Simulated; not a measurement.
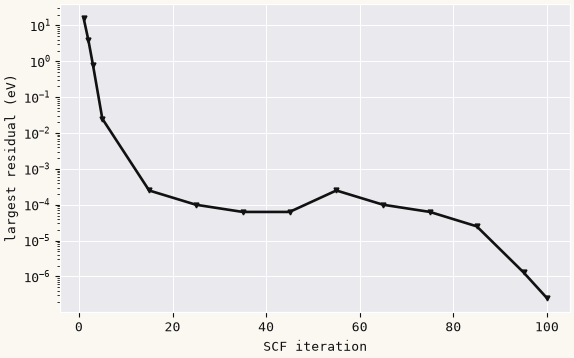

The plot shows the SCF iterations of a calculation: largest residual. Only some iterations were kept.

Program: an electronic-structure code.

```
crystal:
  lattice:
    - [4.33, 2.165, 2.165]
    - [2.165, 4.33, 2.165]
    - [2.165, 2.165, 4.33]
  atoms:
    - { symbol: Fe, position: [0, 0, 0], spin: 3.7 }
    - { symbol: Fe, position: [0.5, 0.5, 0.5], spin: -3.7 }
    - { symbol: O, position: [0.272, 0.2775, 0.2335] }
    - { symbol: O, position: [0.75, 0.75, 0.75] }
kpoints:
  mp_grid: { grid: [3, 3, 3], shift: [0, 0, 0] }
hamiltonian:
  xc: pbe
  pseudopotentials: { kind: nc }
  hubbard:
    sites:
      - { l: d, u_eff: 4.6, site: 0, starting_ns: [{ spin: up, occupation_matrix: s0up }, { spin: down, occupation_matrix: s0down }] }
      - { l: d, u_eff: 4.6, site: 1, starting_ns: [{ spin: up, occupation_matrix: s1up }, { spin: down, occupation_matrix: s1down }] }
    occupation_matrices:
      s0up:
        matrix:
          - [0.993856, -0.000296, -7.9e-05, -0.000707, -1.0e-05]
          - [-0.000296, 0.995062, 4.0e-06, -0.00023, 0.00151]
          - [-7.9e-05, 4.0e-06, 0.998996, -0.000152, 0.000151]
          - [-0.000707, -0.00023, -0.000152, 0.992907, 0.000102]
          - [-1.0e-05, 0.00151, 0.000151, 0.000102, 0.997425]
      s0down:
        matrix:
          - [0.117893, 0.031365, 0.006046, 0.021619, -0.018159]
          - [0.031365, 0.777026, -0.033056, -0.031071, -0.390225]
          - [0.006046, -0.033056, 0.04157, -0.006386, 0.018288]
          - [0.021619, -0.031071, -0.006386, 0.122863, 0.009891]
          - [-0.018159, -0.390225, 0.018288, 0.009891, 0.245265]
      s1up:
        matrix:
          - [0.117114, 0.006152, 0.03113, -0.021932, -0.017142]
          - [0.006152, 0.041407, -0.032041, 0.006257, 0.017063]
          - [0.03113, -0.032041, 0.790661, 0.029345, -0.381054]
          - [-0.021932, 0.006257, 0.029345, 0.12336, -0.008267]
          - [-0.017142, 0.017063, -0.381054, -0.008267, 0.232142]
      s1down:
        matrix:
          - [0.993871, -8.7e-05, -0.0003, 0.000737, -1.2e-05]
          - [-8.7e-05, 0.998977, -1.0e-06, 0.000152, 0.000156]
          - [-0.0003, -1.0e-06, 0.995015, 0.000242, 0.001472]
          - [0.000737, 0.000152, 0.000242, 0.992881, -0.000111]
          - [-1.2e-05, 0.000156, 0.001472, -0.000111, 0.997495]
magnetization:
  spin_polarized: true
scf:
  occupations: { method: fermi_dirac, width: 0.1 }
```

Did the calculation converge?

Answer. It did not converge: it stopped after 100 iterations. The residual is still falling at the last step (down to 2.5 × 10⁻⁷).

What is the residual at the start and at the end?

Answer. It starts near 20 and ends near 2 × 10⁻⁷ eV.

Cost: the PBE+U single point behind this (4 atoms in its input) lasted 84 s of wall time on 2 threads (processor not recorded). The program was a development build.
